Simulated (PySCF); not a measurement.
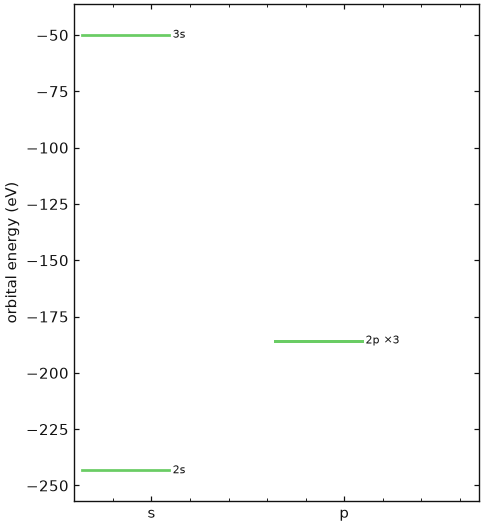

Orbital energies of the mean field, from the top down to −243.3 eV, by angular momentum; ×n counts the orbitals under one label. The highest filled orbital is 3s at −49.9 eV, the lowest empty one p at −29.2 eV.

## P³⁺: atomic calculation

- system: P³⁺, configuration 1s2 2s2 2p6 3s2, multiplicity 1.
- method: unrestricted HF, dyall-av3z, non-relativistic, point nucleus (PySCF)

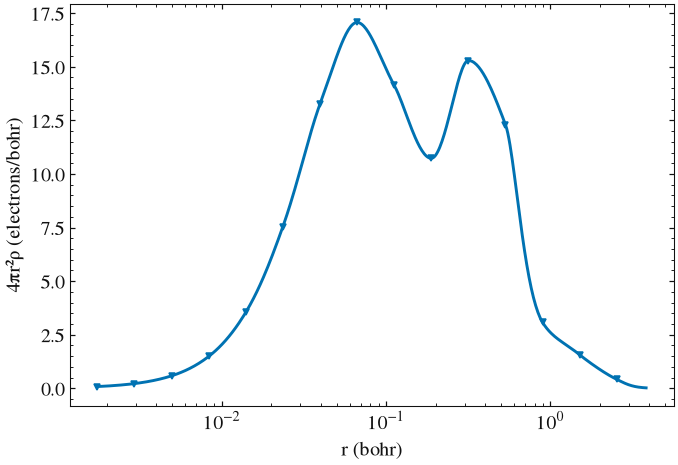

Spherically averaged radial density 4πr²ρ of the mean field; markers are the stored points, which are sparse, and the line is a monotone interpolation between them. The largest stored value is 17.1 electrons/bohr at r = 0.067 bohr. Root-mean-square radii of the shells: 1s 0.120, 2p 0.538, 2s 0.560, 3s 1.81 bohr.

These pictures come from the run below.

### Input
```python
from pyscf import gto, scf, dft, mp, cc
import basis_set_exchange as bse
mol = gto.M(atom="P 0 0 0", charge=3, spin=0, symmetry="D2h",
            basis=gto.basis.parse(bse.get_basis("dyall-av3z", elements=["P"], fmt="nwchem")))
mf = scf.UHF(mol)
mf.irrep_nelec = {'Ag': (3, 3), 'B1u': (1, 1), 'B2u': (1, 1), 'B3u': (1, 1)}
mf.kernel()
```

The script is an equivalent of what the driver set up; the driver started from orbitals of its own, so the log can be shorter than this script's would be, and it computed the properties (radii, ⟨L²⟩, response) afterwards. It held the occupations shell by shell, which the script's counts by irreducible representation don't always enforce.

### Log (extracts)
```
damping factor = 0
level_shift factor = 0
DIIS = <class 'pyscf.scf.diis.CDIIS'>
diis_start_cycle = 1
diis_space = 10
diis_damp = 0
SCF conv_tol = 1e-09
SCF conv_tol_grad = None
number electrons alpha = 6  beta = 6
cycle= 1 E= -338.563119910067  delta_E= -3.3e-11  |g|= 1.61e-06  |ddm|= 2.61e-05
converged SCF energy = -338.563119910067  <S^2> = 0  2S+1 = 1
```

### Key numbers

| quantity | value |
| --- | --- |
| outcome | converged |
| total energy | −338.563120 hartree |
| kinetic energy | 338.563707 hartree |
| −E/T (1 by the virial theorem at the basis-set limit) | 1.0000 |
| static polarisability | 7.14 bohr³ |
| C₆ of the like pair | 18.5 hartree bohr⁶ |
| SCF iterations | 1 |
| hardware | 1 CPU thread, shared host |
| CPU time | 3.4 s (integrals apart) |
